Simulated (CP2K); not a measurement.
# revPBE-D3(BJ)/TZV2P-MOLOPT-PBE-GTH (core potential) run of BCl2F (SMILES FB(Cl)Cl)

Aim: the vertical singlet–triplet gap of BCl2F at revPBE-D3(BJ)/TZV2P-MOLOPT-PBE-GTH (core potential), from 2 runs. 

Program for the calculation: CP2K 2026.2.

2 further runs of the same task are left out: 1 that didn't finish, 1 set aside as unsound or not needed.

## (1) The structure to begin with

BCl2F: 4 atoms, total charge 0, spin state singlet. As SMILES, `FB(Cl)Cl`. The shape is that of a PBE0-D4/def2-TZVP optimisation.

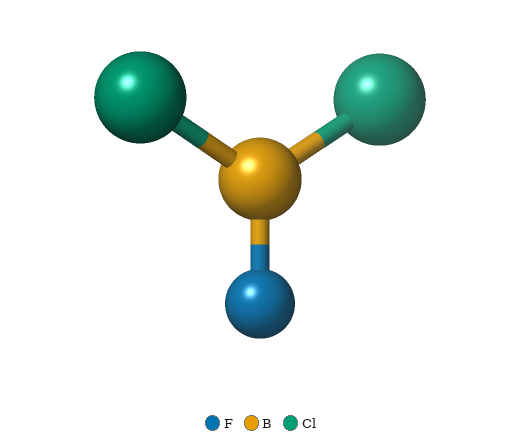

The structure, seen from a chosen angle (fluorine blue, boron amber, chlorine teal).

## (2) The energy at revPBE-D3(BJ)/TZV2P-MOLOPT-PBE-GTH (core potential)

File molecule.xyz:

```xyz
4

F      0.114370    -1.165320    -0.781190
B      0.007910    -0.080610    -0.054040
Cl    -1.549540     0.373780     0.571420
Cl     1.427260     0.872140     0.263810
```

File mol.inp:

```
&GLOBAL
 PROJECT_NAME mol
 RUN_TYPE ENERGY
 PRINT_LEVEL MEDIUM
&END GLOBAL

&FORCE_EVAL
 METHOD Quickstep
 &DFT
  BASIS_SET_FILE_NAME BASIS_MOLOPT_UZH
  POTENTIAL_FILE_NAME POTENTIAL_UZH
  CHARGE 0
  MULTIPLICITY 1
  &QS
   METHOD GPW
   EPS_DEFAULT 1.0E-10
  &END QS
  &MGRID
   CUTOFF 400
   REL_CUTOFF 50
   NGRIDS 4
  &END MGRID
  &POISSON
   PERIODIC NONE
   POISSON_SOLVER MULTIPOLE
  &END POISSON
  &SCF
   SCF_GUESS ATOMIC
   EPS_SCF 1.0E-06
   MAX_SCF 40
   &OT ON
    MINIMIZER DIIS
    PRECONDITIONER FULL_ALL
   &END OT
   &OUTER_SCF
    EPS_SCF 1.0E-06
    MAX_SCF 10
   &END OUTER_SCF
  &END SCF
  &XC
   &XC_FUNCTIONAL
    &PBE
     PARAMETRIZATION REVPBE
    &END PBE
   &END XC_FUNCTIONAL
   &VDW_POTENTIAL
    POTENTIAL_TYPE PAIR_POTENTIAL
    &PAIR_POTENTIAL
     TYPE DFTD3(BJ)
     PARAMETER_FILE_NAME dftd3.dat
     REFERENCE_FUNCTIONAL revPBE
     R_CUTOFF 15
    &END PAIR_POTENTIAL
   &END VDW_POTENTIAL
  &END XC
  &PRINT
   &MOMENTS
    PERIODIC F
    REFERENCE COM
    MAX_MOMENT 1
   &END MOMENTS
   &MO_CUBES
    NLUMO 1
    NHOMO -1
    WRITE_CUBE F
   &END MO_CUBES
   &HIRSHFELD OFF
   &END HIRSHFELD
  &END PRINT
 &END DFT
 &SUBSYS
  &CELL
   ABC [angstrom] 10 9 8.4
   PERIODIC NONE
  &END CELL
  &TOPOLOGY
   COORD_FILE_NAME molecule.xyz
   COORD_FILE_FORMAT XYZ
   &CENTER_COORDINATES
   &END CENTER_COORDINATES
  &END TOPOLOGY
  &KIND F
   BASIS_SET TZV2P-MOLOPT-PBE-GTH-q7
   POTENTIAL GTH-PBE-q7
  &END KIND
  &KIND B
   BASIS_SET TZV2P-MOLOPT-PBE-GTH-q3
   POTENTIAL GTH-PBE-q3
  &END KIND
  &KIND Cl
   BASIS_SET TZV2P-MOLOPT-PBE-GTH-q7
   POTENTIAL GTH-PBE-q7
  &END KIND
 &END SUBSYS
&END FORCE_EVAL
```

Run with:

```
$ OMP_NUM_THREADS=1 cp2k.psmp mol.inp > mol.out
```

The log of the run:

```text
CP2K| version string:                                       CP2K version 2026.2
[...]
 GLOBAL| Method name                                                        CP2K
[...]
 GLOBAL| Run type                                                         ENERGY
[...]
 DFT| Spin restricted Kohn-Sham (RKS) calculation                            RKS
 DFT| Multiplicity                                                             1
[...]
 DFT| Charge                                                                   0
[...]
 FUNCTIONAL| PBE:
[...]
 QS| Method:                                                                 GPW
[...]
 QS| Density cutoff [a.u.]:                                                200.0
[...]
 QS| Relative density cutoff [a.u.]:                                        25.0
[...]
                             - Atoms:                                          4
[...]
                             - Spherical basis functions:                    116
[...]
 Number of electrons:                                                         24
[...]
     1 OT DIIS     0.15E+00    0.8     0.13169898       -54.7981293659 -5.48E+01
[...]
    33 OT DIIS     0.15E+00    0.8     0.00000073       -57.2255780608 -2.85E-10
  *** SCF run converged in    33 steps ***
[...]
  Overlap energy of the core charge distribution:               0.00000152586231
  Self energy of the core charge distribution:               -137.81103483365459
  Core Hamiltonian energy:                                     35.67500817188075
  Hartree energy:                                              56.55615962458810
  Exchange-correlation energy:                                -11.63806269162604
  Dispersion energy:                                           -0.00764985783311
  Total energy:                                               -57.22557806078259
[...]
                     Mulliken Population Analysis
 #  Atom  Element  Kind  Atomic population                           Net charge
       1     F        1          7.304147                             -0.304147
       2     B        2          2.150853                              0.849147
       3     Cl       3          7.272261                             -0.272261
       4     Cl       3          7.272740                             -0.272740
 # Total charge                             24.000000                  0.000000
[...]
  Dipole moment [Debye]
    X= -0.2486778E-01 Y=  0.2162475E+00 Z=  0.1427552E+00  Total=      0.2603084
[...]
 WARNING : did not converge in ot_eigensolver
 number of iterations          299  exceeded maximum
 current gradient / target gradient   2.8685400343837448E-005  /    1.0000000000000001E-005
[...]
 HOMO - LUMO gap [eV] :    5.965261
 ENERGY| Total FORCE_EVAL ( QS ) energy [hartree]            -57.225578060782588
[...]
```

Run time: 29 s. Hardware: 1 thread of Arm Neoverse V2, shared host; peak memory 0.7 GiB.

## (3) The triplet

molecule.xyz is that of step 2.

File gas.inp:

```
&GLOBAL
   PROJECT_NAME gas
   RUN_TYPE ENERGY
   PRINT_LEVEL MEDIUM
&END GLOBAL

&FORCE_EVAL
   METHOD QS
   &DFT
      BASIS_SET_FILE_NAME BASIS_MOLOPT_UZH
      POTENTIAL_FILE_NAME POTENTIAL_UZH
      CHARGE 0
      MULTIPLICITY 3
      SPIN_POLARIZED T
      &QS
         METHOD GPW
         EPS_DEFAULT 1.0E-10
      &END QS
      &MGRID
         CUTOFF 400
         REL_CUTOFF 50
         NGRIDS 4
      &END MGRID
      &POISSON
         PERIODIC NONE
         POISSON_SOLVER MULTIPOLE
      &END POISSON
      &SCF
         SCF_GUESS ATOMIC
         EPS_SCF 1.0E-06
         MAX_SCF 40
         &OT ON
            MINIMIZER DIIS
            PRECONDITIONER FULL_SINGLE_INVERSE
         &END OT
         &OUTER_SCF
            EPS_SCF 1.0E-06
            MAX_SCF 10
         &END OUTER_SCF
      &END SCF
      &XC
         &XC_FUNCTIONAL
            &PBE
               PARAMETRIZATION REVPBE
            &END PBE
         &END XC_FUNCTIONAL
         &VDW_POTENTIAL
            POTENTIAL_TYPE PAIR_POTENTIAL
            &PAIR_POTENTIAL
               TYPE DFTD3(BJ)
               PARAMETER_FILE_NAME dftd3.dat
               REFERENCE_FUNCTIONAL revPBE
               R_CUTOFF 15
            &END PAIR_POTENTIAL
         &END VDW_POTENTIAL
      &END XC
      &PRINT
         &MOMENTS
            PERIODIC F
            REFERENCE COM
            MAX_MOMENT 1
         &END MOMENTS
         &MO_CUBES
            NLUMO 3
            NHOMO -1
            WRITE_CUBE F
         &END MO_CUBES
         &HIRSHFELD OFF
         &END HIRSHFELD
      &END PRINT
   &END DFT
   &SUBSYS
      &CELL
         ABC [angstrom] 10 9 8.4
         PERIODIC NONE
      &END CELL
      &TOPOLOGY
         COORD_FILE_NAME molecule.xyz
         COORD_FILE_FORMAT XYZ
         &CENTER_COORDINATES
         &END CENTER_COORDINATES
      &END TOPOLOGY
      &KIND F
         BASIS_SET TZV2P-MOLOPT-PBE-GTH-q7
         POTENTIAL GTH-PBE-q7
      &END KIND
      &KIND B
         BASIS_SET TZV2P-MOLOPT-PBE-GTH-q3
         POTENTIAL GTH-PBE-q3
      &END KIND
      &KIND Cl
         BASIS_SET TZV2P-MOLOPT-PBE-GTH-q7
         POTENTIAL GTH-PBE-q7
      &END KIND
   &END SUBSYS
&END FORCE_EVAL
```

Run with:

```
$ OMP_NUM_THREADS=1 cp2k.psmp -i gas.inp > gas.out 2>&1
```

The log of the run:

```text
CP2K| version string:                                       CP2K version 2026.2
[...]
 GLOBAL| Method name                                                        CP2K
[...]
 GLOBAL| Run type                                                         ENERGY
[...]
 DFT| Spin unrestricted (spin-polarized) Kohn-Sham calculation               UKS
 DFT| Multiplicity                                                             3
[...]
 DFT| Charge                                                                   0
[...]
 FUNCTIONAL| PBE:
[...]
 QS| Method:                                                                 GPW
[...]
 QS| Density cutoff [a.u.]:                                                200.0
[...]
 QS| Relative density cutoff [a.u.]:                                        25.0
[...]
                             - Atoms:                                          4
[...]
                             - Spherical basis functions:                    116
[...]
 Number of electrons:                                                         13
[...]
     1 OT DIIS     0.80E-01    1.3     0.05726929       -55.0855948330 -5.51E+01
[...]
    18 OT DIIS     0.80E-01    1.4     0.00000084       -57.0064532335 -1.96E-10
  *** SCF run converged in    18 steps ***
[...]
  Overlap energy of the core charge distribution:               0.00000152586231
  Self energy of the core charge distribution:               -137.81103483365459
  Core Hamiltonian energy:                                     35.90205967272118
  Hartree energy:                                              56.54446295316263
  Exchange-correlation energy:                                -11.63429269377472
  Dispersion energy:                                           -0.00764985783311
  Total energy:                                               -57.00645323351631
[...]
                     Mulliken Population Analysis
 #  Atom  Element  Kind  Atomic population (alpha,beta) Net charge  Spin moment
       1     F        1         3.713487     3.584849    -0.298336     0.128638
       2     B        2         1.631272     0.816365     0.552364     0.814907
       3     Cl       3         3.827642     3.299432    -0.127075     0.528210
       4     Cl       3         3.827599     3.299354    -0.126953     0.528245
 # Total charge and spin       13.000000    11.000000     0.000000     2.000000
[...]
  Dipole moment [Debye]
    X= -0.1096803E+00 Y=  0.1118403E+01 Z=  0.7535785E+00  Total=      1.3530465
[...]
 HOMO - LUMO gap [eV] :    0.392450
 ENERGY| Total FORCE_EVAL ( QS ) energy [hartree]            -57.006453233516311
[...]
```

Wall time 2.4 min (1 thread of Arm Neoverse V2, shared host); peak memory 0.88 GiB.

## (4) Results

Level: revPBE-D3(BJ)/TZV2P-MOLOPT-PBE-GTH (core potential).

```
                                        quantity          value
                           singlet: total energy   -57.22558 Eh
                          singlet: dipole moment         0.26 D
                            singlet: HOMO energy       -7.87 eV
                            singlet: LUMO energy       -1.91 eV
                          singlet: HOMO–LUMO gap        5.97 eV
                      singlet: dispersion energy  -20.08 kJ/mol
                           triplet: total energy   -57.00645 Eh
                          triplet: dipole moment         1.35 D
     triplet: HOMO energy (highest over α and β)       -1.99 eV
                      triplet: dispersion energy  -20.08 kJ/mol
                                   triplet: ⟨S²⟩          2.006
vertical energy of the triplet above the singlet       5.963 eV
```

At this shape the triplet lies 5.96 eV (575 kJ/mol) above the singlet.
